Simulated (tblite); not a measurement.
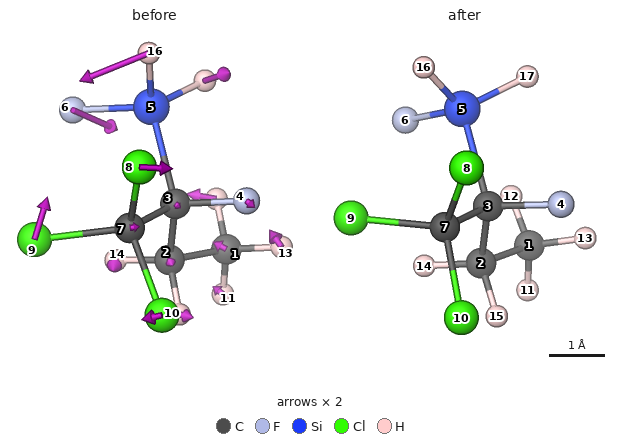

The structure of C4H7Cl3F2Si before (left) and after (right) a relaxation, at one scale. The purple arrows give the displacements, 2 times their true length.

The picture is a ball-and-stick view, seen from a free direction.

Computed with GFN2-xTB geometry optimisation, gas phase in tblite. 

What changed between the two?

Answer. After 67 geometry steps the energy has fallen by 0.289 eV. The largest move after the best rigid fit is that of H16, 0.71 Å. Largest moves by element: H 0.71 Å, F 0.67 Å, Cl 0.42 Å, C 0.15 Å, Si 0.04 Å. Some distances before and after: Si5–Cl9 3.575 → 3.210 Å, C3–C7 1.571 → 1.523 Å, C7–Cl10 1.824 → 1.781 Å, Si5–H16 1.488 → 1.447 Å. Bond angles that change, for instance: H16–Si5–H17 108.3° → 117.1°, C3–C7–Cl9 113.9° → 108.3°, C1–C2–H15 105.0° → 108.9°. Among other motions, groups turn about C3–Si5 by about 25°. Cost: 0.83 s on 1 thread of Arm Neoverse V1 (shared host).
